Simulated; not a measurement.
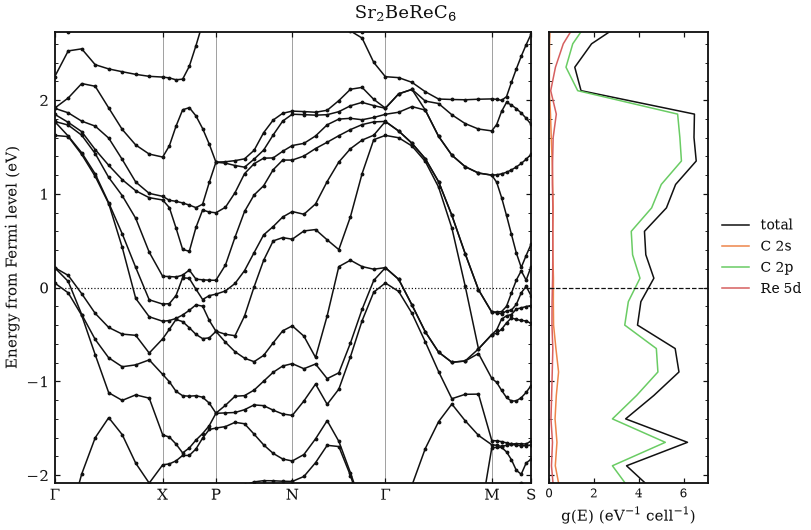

Band structure and density of states. Energies are counted from the Fermi level. The path runs straight from each named point to the next. The partial curves are projected on Löwdin-orthogonalised atomic shells.

What lattice type does the k path imply?

A body-centred tetragonal lattice: the path Γ–X–P–N–Γ–M–S runs through the special points of its Brillouin zone.

System: Sr2BeReC6, space group I4/m, 10 atoms in the cell.

Method: DFT with r2SCAN, PAW plane waves, no spin polarisation, 6×6×7 k mesh, 500 eV cutoff.

Metal, semiconductor or insulator?

A metal: bands cross the Fermi level along this path.

On which lines of the path do bands cross the Fermi level?

Bands cross the Fermi level on every line of the path.

Which states dominate at the Fermi level?

By projected weight, the states within 0.3 eV of the Fermi level are C 2p almost alone.

What is the density of states at the Fermi level?

The density of states at the Fermi level is about 4.4 per eV and cell (mean within 0.25 eV), or 0.44 per atom.

The structure was built from a prototype or by substitution, so it need not be a known phase. The atoms aren't at rest in this cell (largest force 4.4 eV/Å), so the relaxed material can differ. The cell is at 27 GPa in this functional. Spin-orbit coupling is left out, which matters for Re.

Timing: the run behind this (10 atoms in its input) took 3.2 min on one thread (processor not recorded). The program was a development build.
